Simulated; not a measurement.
**Sc4Be: a trial structure relaxed**

Where does this trial cell of Sc4Be go when cell and atoms are let free?

Method: DFT PBE, scalar-relativistic, plane waves, PAW.

## 1. Starting point

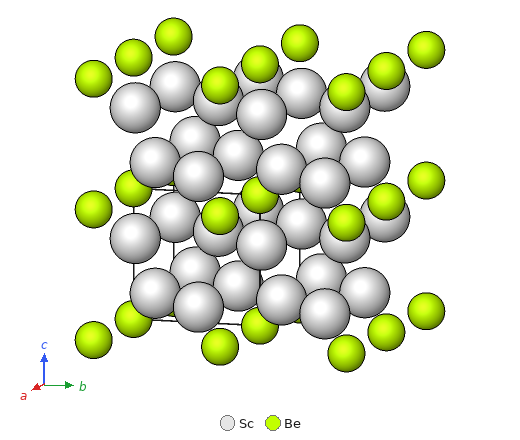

Start, viewed slightly off an axis; scandium white, beryllium green. 2×2×2 cells are drawn. Atoms on the faces are drawn again on the opposite ones.

Structure file:

```
Sc Be
1.0
     4.45607    0.00000    0.00000
     0.00000    4.45607    0.00000
     0.00000    0.00000    4.45607
Sc Be
4 1
Direct
  0.25000 0.25000 0.25000
  0.75000 0.75000 0.25000
  0.25000 0.75000 0.75000
  0.75000 0.25000 0.75000
  0.00000 0.00000 0.00000
```

Recipe of the guess: species swapped into a database cell of SnI4 (P-43m, No. 215), with Be on the Sn sites and Sc on the I sites. The dimensions are guesses.

## 2. A first look at the guess

input.yaml

```yaml
crystal:
  lattice:
    - [4.4560733, 0.0, 0.0]
    - [0.0, 4.4560733, 0.0]
    - [0.0, 0.0, 4.4560733]
  atoms:
    - { symbol: Sc, position: [0.25, 0.25, 0.25] }
    - { symbol: Sc, position: [0.75, 0.75, 0.25] }
    - { symbol: Sc, position: [0.25, 0.75, 0.75] }
    - { symbol: Sc, position: [0.75, 0.25, 0.75] }
    - { symbol: Be, position: [0.0, 0.0, 0.0] }
basis:
  ecutwfc: 420
kpoints:
  mp_grid: { grid: [4, 4, 4] }
hamiltonian:
  xc: pbe
scf:
  occupations: { method: gaussian, width: 0.1 }
  lower_state_search: "off"
output:
  forces: true
  stress: true
  eigenvalues: true
```

Run with:

```sh
$ dft run input.yaml --threads 1 --pin off --max-ram 2048MiB --backend cpu --events-out ev --progress --plain --runs-dir out
```

Output, cut to the lines that bear on the results:

```text
Warning: RAYON_NUM_THREADS=1 ignored (pool sized by the plan → 1); use --threads N
[...]
Pseudopotentials: kind: paw
Pseudopotential: Sc, paw, valence charge 11, recommended cutoff 420 eV (normal), Sc.paw
Pseudopotential: Be, paw, valence charge 2, recommended cutoff 420 eV (normal), Be.paw
Functional definition: PBE
[...]
Crystal: 5 atoms, lattice volume = 88.482 Å³
Basis set: ecut = 420 eV, 1743 PW (Γ), exchange–correlation on 60×60×60 points (8 copies of the dense FFT grid, shifted against one another)
Bands: 28, of which v1, the nominal top of the filled ones, is band 23 counted from 1 (22 counted from 0)
Symmetry: 24 space group operations
Space group: P-43m (ITA 215), of the structure as read, at distance tolerance 4.5e-5 Å
[...]
SCF converged after 6 iterations
Free energy (F): -8629.245256 eV
[...]
E sigma→0 (E₀):  -8629.232250 eV
Entropy (-TS):   -0.026013 eV (-5.203 meV/atom)
Fermi energy:    11.223386 eV
[...]
--- Forces (eV/Å), atoms counted from 1 ---
  atom   1  Sc     3.04099753     3.04099753     3.04099753
  atom   2  Sc    -3.04099753    -3.04099753     3.04099753
  atom   3  Sc     3.04099753    -3.04099753    -3.04099753
  atom   4  Sc    -3.04099753     3.04099753    -3.04099753
  atom   5  Be    -0.00000000     0.00000000    -0.00000000
[...]
--- Stress (GPa, compression-positive) ---
       29.936880       0.000000       0.000000
        0.000000      29.936880      -0.000000
       -0.000000      -0.000000      29.936880
  P = ⅓ Tr σ = 29.9369 GPa (299.369 kbar)
--- Band table (eV; the first three rows and the last of 10) ---
[...]
```

Run time: 1.1 s. Hardware: 1 thread of Intel Xeon 6975P-C (Granite Rapids), shared host; peak memory 0.32 GiB.

Read-out: pressure 29.9 GPa, largest force 5.27 eV/Å, gap on this mesh none (metal). A guess like this is first relaxed loosely on the coarse mesh.

[end of part 1 of 3]
